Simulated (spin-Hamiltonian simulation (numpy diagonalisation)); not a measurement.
# Two EPR spectra of an O⁻ hole

Both are simulated powder spectra of a hole on one oxygen ion (O⁻) at 9.3 GHz, from spin Hamiltonians that differ in one respect. One sample has natural isotopes, the other (first curve) is enriched in ¹⁷O, whose nuclear spin is 5/2.

For spectrum 1: spin S = 1/2; g⊥ = 2.0157 and g∥ = 2.0026; A⊥(¹⁷O) = 39.8 MHz and A∥(¹⁷O) = −319 MHz (enriched in ¹⁷O).

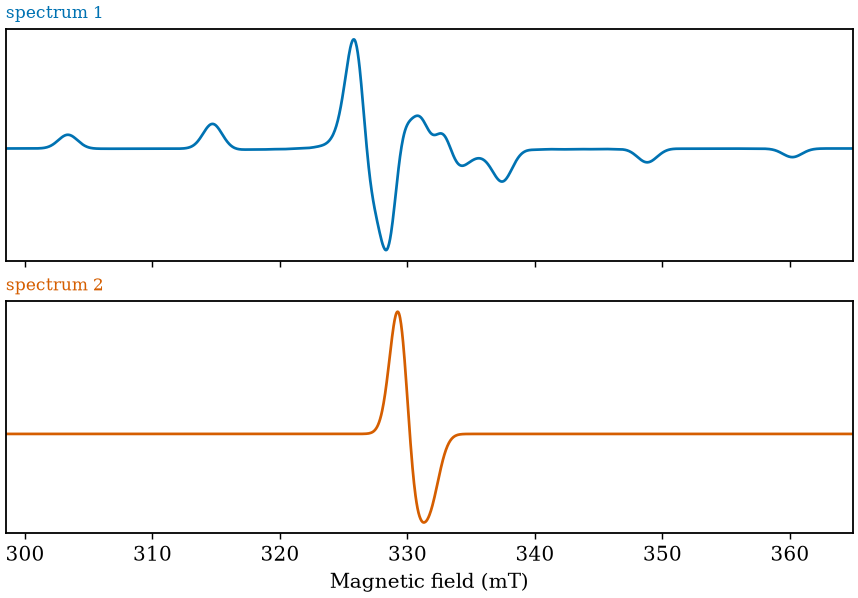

In the enriched sample the intensity moves into the six hyperfine components. Neighbouring atoms are taken to have no nuclear spin in either spectrum.
